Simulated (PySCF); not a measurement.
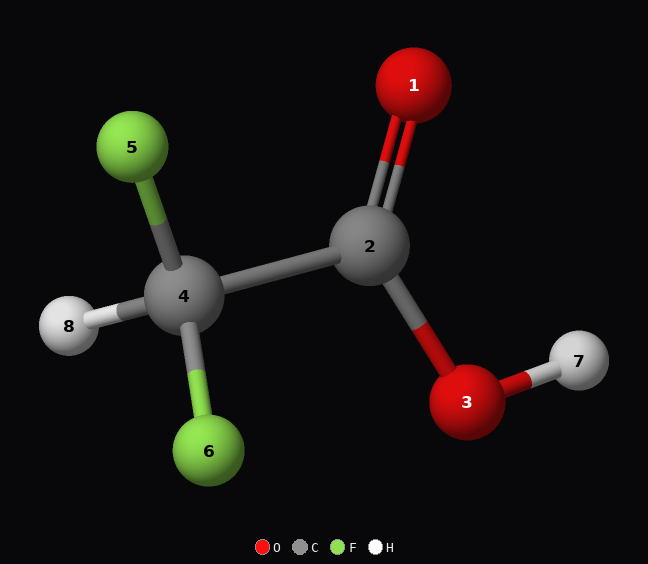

Computed geometry: PBE0-D3(BJ)/def2-SVP optimisation. No frequency run is at hand to confirm it as a minimum.

List the bonds and their lengths.

```
 bond  length (Å)   order
O1–C2       1.196  double
C2–O3       1.329  single
C2–C4       1.531  single
O3–H7       0.971  single
C4–F5       1.337  single
C4–F6       1.343  single
C4–H8       1.106  single
```

The PBE0-D3(BJ)/def2-SVP geometry optimisation behind this (8 atoms in its input) took 24 s of wall time on one thread (processor not recorded).
